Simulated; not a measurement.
# Sb: the cost of one run

Method: DFT r²SCAN, scalar-relativistic, plane waves, PAW (the target; the first runs use scalar-relativistic PBE).

## (1) The system as given

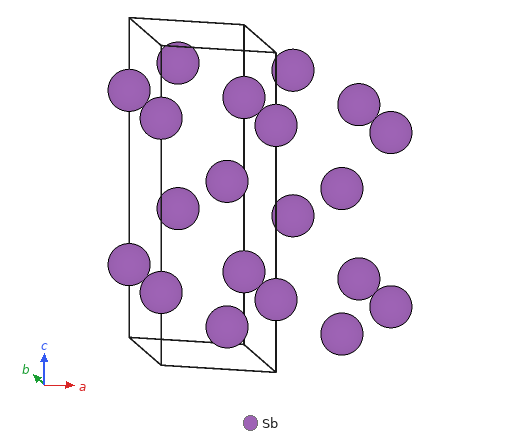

Start, viewed slightly off an axis; antimony purple. 2×1×1 cells are drawn. The cell drawn here is the conventional one.

As a file:

```cif
data_structure
_symmetry_space_group_name_H-M 'R-3m:H'
_symmetry_Int_Tables_number 166
_cell_length_a 4.2215
_cell_length_b 4.2215
_cell_length_c 11.7425
_cell_angle_alpha 90.000
_cell_angle_beta 90.000
_cell_angle_gamma 120.000
_cell_volume 181.23
loop_
_atom_site_label
_atom_site_type_symbol
_atom_site_symmetry_multiplicity
_atom_site_Wyckoff_symbol
_atom_site_fract_x
_atom_site_fract_y
_atom_site_fract_z
_atom_site_occupancy
Sb1 Sb 6 c 0.33333 0.66667 0.89421 1
```

## (2) Relaxing cell and atoms (PBE, 6×6×6 mesh)

input.yaml reads:

```yaml
crystal:
  lattice:
    - [2.1107707375, 1.2186540535, 3.9141663933]
    - [-2.1107707375, 1.2186540535, 3.9141663933]
    - [0.0, -2.437308107, 3.9141663933]
  atoms:
    - { symbol: Sb, position: [0.22754, 0.22754, 0.22754] }
    - { symbol: Sb, position: [0.77246, 0.77246, 0.77246] }
basis:
  ecutwfc: 420
  ecutrho_ratio: 4
kpoints:
  mp_grid: { grid: [6, 6, 6] }
hamiltonian:
  xc: pbe
scf:
  occupations: { method: gaussian, width: 0.05 }
output:
  forces: true
  stress: true
  eigenvalues: true
relax:
  f_tol: 0.03
  max_steps: 60
  cell: { stress_tol: 0.3 }
```

**Question.** How long does this run take on 8 threads of an x86-64 CPU, shared host, and how much memory does it need?

About 1.9 s, with a peak of 0.46 GiB.
